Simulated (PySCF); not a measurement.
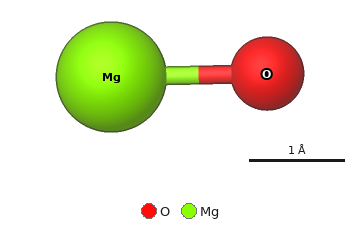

**Figure 1.** The input geometry (ball-and-stick view, seen at an oblique angle). Sticks mark near contacts.

MgO: geometry relaxation

MgO (magnesium oxide), computed with HF/cc-pVTZ, RHF (PySCF 2.14.0).

The geometry comes from this level: GFN2-xTB.

**Log**
```
#|     Arguments passed to driver run_optimizer():      |#
convergence_set           GAU_TIGHT
customengine              <pyscf.geomopt.geometric_solver.PySCFEngine object>
maxiter                   60
----------------------------------------------------------
Custom engine selected.
Bonds will be generated from interatomic distances less than 1.20 times sum of covalent radii
6 internal coordinates being used (instead of 6 Cartesians)
Internal coordinate system (atoms numbered from 1):
Distance 1-2
Translation-X 1-2
Translation-Y 1-2
Translation-Z 1-2
Rotation-A 1-2
Rotation-B 1-2
Rotation-C 1-2
<class 'geometric.internal.Distance'> : 1
<class 'geometric.internal.TranslationX'> : 1
<class 'geometric.internal.TranslationY'> : 1
<class 'geometric.internal.TranslationZ'> : 1
<class 'geometric.internal.RotationA'> : 1
<class 'geometric.internal.RotationB'> : 1
<class 'geometric.internal.RotationC'> : 1
> ===== Optimization Info: ====
> Job type: Energy minimization
> Maximum number of optimization cycles: 60
> Initial / maximum trust radius (Angstrom): 0.100 / 0.300
> Convergence Criteria:
> Will converge when all 5 criteria are reached:
>  |Delta-E| < 1.00e-06
>  RMS-Grad  < 1.00e-05
>  Max-Grad  < 1.50e-05
>  RMS-Disp  < 4.00e-05
>  Max-Disp  < 6.00e-05
> === End Optimization Info ===

Geometry optimization cycle 1
Cartesian coordinates (Angstrom)
 Atom        New coordinates             dX        dY        dZ
   O   0.000000   0.000000   0.000000    0.000000  0.000000  0.000000
  Mg   0.000000   0.000000   1.641970    0.000000  0.000000  0.000000

WARN: Mole.unit (angstrom) is changed to Bohr

converged SCF energy = -274.371597741113
--------------- RHF_Scanner gradients ---------------
         x                y                z
0 O     0.0000000000    -0.0000000000     0.0504066346
1 Mg    -0.0000000000     0.0000000000    -0.0504066346
----------------------------------------------
cycle 1: E = -274.371597741  dE = -274.372  norm(grad) = 0.0712857
Step    0 : Gradient = 5.041e-02/5.041e-02 (rms/max) Energy = -274.3715977411
Hessian Eigenvalues: 5.00000e-02 5.00000e-02 5.00000e-02 ... 5.00000e-02 5.00000e-02 4.38892e-01

Geometry optimization cycle 2
Cartesian coordinates (Angstrom)
 Atom        New coordinates             dX        dY        dZ
   O  -0.000000   0.000000  -0.030388   -0.000000  0.000000 -0.030388
  Mg   0.000000  -0.000000   1.672358    0.000000 -0.000000  0.030388
converged SCF energy = -274.375053165781
--------------- RHF_Scanner gradients ---------------
         x                y                z
0 O     0.0000000000    -0.0000000000     0.0121277147
1 Mg    -0.0000000000     0.0000000000    -0.0121277147
----------------------------------------------
cycle 2: E = -274.375053166  dE = -0.00345542  norm(grad) = 0.0171512
Step    1 : Displace = 3.039e-02/3.039e-02 (rms/max) Trust = 1.000e-01 (=) Grad = 1.213e-02/1.213e-02 (rms/max) E (change) = -274.3750531658 (-3.455e-03) Quality = 1.194
Hessian Eigenvalues: 5.00000e-02 5.00000e-02 5.00000e-02 ... 5.00000e-02 5.00000e-02 3.33296e-01

Geometry optimization cycle 3
Cartesian coordinates (Angstrom)
 Atom        New coordinates             dX        dY        dZ
   O  -0.000000   0.000000  -0.040016   -0.000000  0.000000 -0.009628
  Mg   0.000000  -0.000000   1.681986    0.000000 -0.000000  0.009628
converged SCF energy = -274.375320434011
--------------- RHF_Scanner gradients ---------------
         x                y                z
0 O    -0.0000000000     0.0000000000     0.0027626924
1 Mg     0.0000000000    -0.0000000000    -0.0027626924
----------------------------------------------
cycle 3: E = -274.375320434  dE = -0.000267268  norm(grad) = 0.00390704
Step    2 : Displace = 9.628e-03/9.628e-03 (rms/max) Trust = 1.414e-01 (+) Grad = 2.763e-03/2.763e-03 (rms/max) E (change) = -274.3753204340 (-2.673e-04) Quality = 1.211
Hessian Eigenvalues: 5.00000e-02 5.00000e-02 5.00000e-02 ... 5.00000e-02 5.00000e-02 2.57371e-01

Geometry optimization cycle 4
Cartesian coordinates (Angstrom)
 Atom        New coordinates             dX        dY        dZ
   O  -0.000000   0.000000  -0.042856    0.000000 -0.000000 -0.002840
  Mg   0.000000  -0.000000   1.684826   -0.000000  0.000000  0.002840
converged SCF energy = -274.375336375749
--------------- RHF_Scanner gradients ---------------
         x                y                z
0 O     0.0000000000    -0.0000000000     0.0002242379
1 Mg    -0.0000000000     0.0000000000    -0.0002242379
----------------------------------------------
cycle 4: E = -274.375336376  dE = -1.59417e-05  norm(grad) = 0.00031712
Step    3 : Displace = 2.840e-03/2.840e-03 (rms/max) Trust = 2.000e-01 (+) Grad = 2.242e-04/2.242e-04 (rms/max) E (change) = -274.3753363757 (-1.594e-05) Quality = 1.075
Hessian Eigenvalues: 5.00000e-02 5.00000e-02 5.00000e-02 ... 5.00000e-02 5.00000e-02 2.36481e-01

Geometry optimization cycle 5
Cartesian coordinates (Angstrom)
 Atom        New coordinates             dX        dY        dZ
   O  -0.000000   0.000000  -0.043107   -0.000000  0.000000 -0.000251
  Mg   0.000000  -0.000000   1.685077    0.000000 -0.000000  0.000251
converged SCF energy = -274.375336484119
--------------- RHF_Scanner gradients ---------------
         x                y                z
0 O     0.0000000000    -0.0000000000     0.0000045706
1 Mg    -0.0000000000     0.0000000000    -0.0000045706
----------------------------------------------
cycle 5: E = -274.375336484  dE = -1.0837e-07  norm(grad) = 6.46384e-06
Step    4 : Displace = 2.509e-04/2.509e-04 (rms/max) Trust = 2.828e-01 (+) Grad = 4.571e-06/4.571e-06 (rms/max) E (change) = -274.3753364841 (-1.084e-07) Quality = 1.019
Hessian Eigenvalues: 5.00000e-02 5.00000e-02 5.00000e-02 ... 5.00000e-02 5.00000e-02 2.31661e-01

Geometry optimization cycle 6
Cartesian coordinates (Angstrom)
 Atom        New coordinates             dX        dY        dZ
   O  -0.000000   0.000000  -0.043112   -0.000000  0.000000 -0.000005
  Mg   0.000000  -0.000000   1.685082    0.000000 -0.000000  0.000005
converged SCF energy = -274.375336484139
--------------- RHF_Scanner gradients ---------------
         x                y                z
0 O     0.0000000000     0.0000000000    -0.0000002746
1 Mg    -0.0000000000    -0.0000000000     0.0000002746
----------------------------------------------
cycle 6: E = -274.375336484  dE = -1.92699e-11  norm(grad) = 3.88335e-07
```

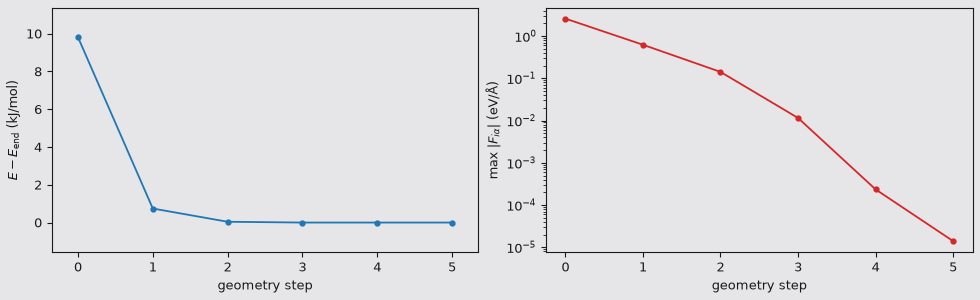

**Figure 2.** Progress of the relaxation, step by step (steps are counted from 0).

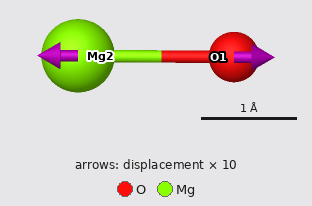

**Figure 3.** The starting structure with the displacements as pink arrows, magnified 10 times (ball-and-stick view, seen at a tilt). The two geometries are laid on each other by the best rigid fit. The energy falls by 9.82 kJ/mol in 5 geometry steps. Largest force component: 2.6 eV/Å at the start, under 0.0001 eV/Å at the end. The largest moves after the best rigid fit, 0.043 Å, are those of O1 and Mg2. Largest moves by element: O 0.043 Å, Mg 0.043 Å. Distances before and after: O1–Mg2 1.642 → 1.728 Å. (Atoms are counted from 1 in the order of the input.)

```
Step    5 : Displace = 5.220e-06/5.220e-06 (rms/max) Trust = 3.000e-01 (+) Grad = 2.746e-07/2.746e-07 (rms/max) E (change) = -274.3753364841 (-1.927e-11) Quality = 0.427
Hessian Eigenvalues: 5.00000e-02 5.00000e-02 5.00000e-02 ... 5.00000e-02 5.00000e-02 2.31661e-01
Converged! =D

converged: True
O          -0.00000000        0.00000000       -0.04311187
Mg          0.00000000       -0.00000000        1.68508187
converged SCF energy = -274.375336484156
total energy: -274.37533648 hartree
```

**Trajectory as extended XYZ (Å, eV, eV/Å), 6 frames, from step=0 to step=5**
```
2
Properties=species:S:1:pos:R:3:forces:R:3 step=0 energy=-7466.03152
O     0.0000    0.0000    0.0000    0.0000   0.0000  -2.5920
Mg    0.0000    0.0000    1.6420    0.0000   0.0000   2.5920
2
Properties=species:S:1:pos:R:3:forces:R:3 step=1 energy=-7466.12555
O     0.0000    0.0000   -0.0304    0.0000   0.0000  -0.6236
Mg    0.0000    0.0000    1.6724    0.0000   0.0000   0.6236
2
Properties=species:S:1:pos:R:3:forces:R:3 step=2 energy=-7466.13282
O     0.0000    0.0000   -0.0400    0.0000   0.0000  -0.1421
Mg    0.0000    0.0000    1.6820    0.0000   0.0000   0.1421
2
Properties=species:S:1:pos:R:3:forces:R:3 step=3 energy=-7466.13325
O     0.0000    0.0000   -0.0429    0.0000   0.0000  -0.0115
Mg    0.0000    0.0000    1.6848    0.0000   0.0000   0.0115
2
Properties=species:S:1:pos:R:3:forces:R:3 step=4 energy=-7466.13326
O     0.0000    0.0000   -0.0431    0.0000   0.0000  -0.0002
Mg    0.0000    0.0000    1.6851    0.0000   0.0000   0.0002
2
Properties=species:S:1:pos:R:3:forces:R:3 step=5 energy=-7466.13326
O     0.0000    0.0000   -0.0431    0.0000   0.0000   0.0000
Mg    0.0000    0.0000    1.6851    0.0000   0.0000   0.0000
```

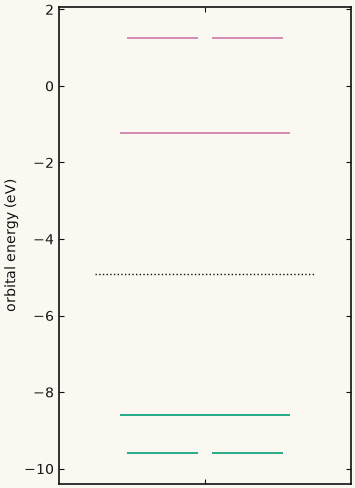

**Figure 4.** Orbital energies near the frontier; the dotted line parts filled from empty levels, and levels within 0.02 eV of each other stand side by side. Highest filled −8.61 eV, lowest empty −1.22 eV, 7.39 eV apart.

This output came from the following input.

**Input file (calc.py)**
```python
from pyscf import gto
from pyscf.geomopt.geometric_solver import kernel as optimise

system = gto.M(
    atom='''
O        0.000000       0.000000       0.000000
Mg       0.000000       0.000000       1.641970
''',
    basis='cc-pvtz',
    max_memory=1860,
    verbose=3,
)

myscf = system.RHF()
myscf.conv_tol = 1e-10
converged, mol_eq = optimise(myscf, maxsteps=60, convergence_set='GAU_TIGHT')
print('converged:', converged)
print(mol_eq.tostring())

myscf.reset(mol_eq)
system = mol_eq
myscf.kernel()
if not myscf.converged:
    myscf = myscf.newton().run(myscf.mo_coeff, myscf.mo_occ)
etot = myscf.e_tot
print(f'total energy: {etot:.8f} hartree')
```

Launched with:
```bash
OMP_NUM_THREADS=1 python calc.py
```

**Key numbers**

| quantity | value |
| --- | --- |
| outcome | converged |
| total energy | −274.375336 hartree |
| basis functions | 64 |
| HOMO | −8.61 eV |
| LUMO | −1.22 eV |
| dipole moment | 8.47 D |
| hardware | 1 thread of Arm Neoverse V2, 24 GiB of memory available, shared host |
| wall time | 8.7 s |
| peak memory | 0.15 GiB |
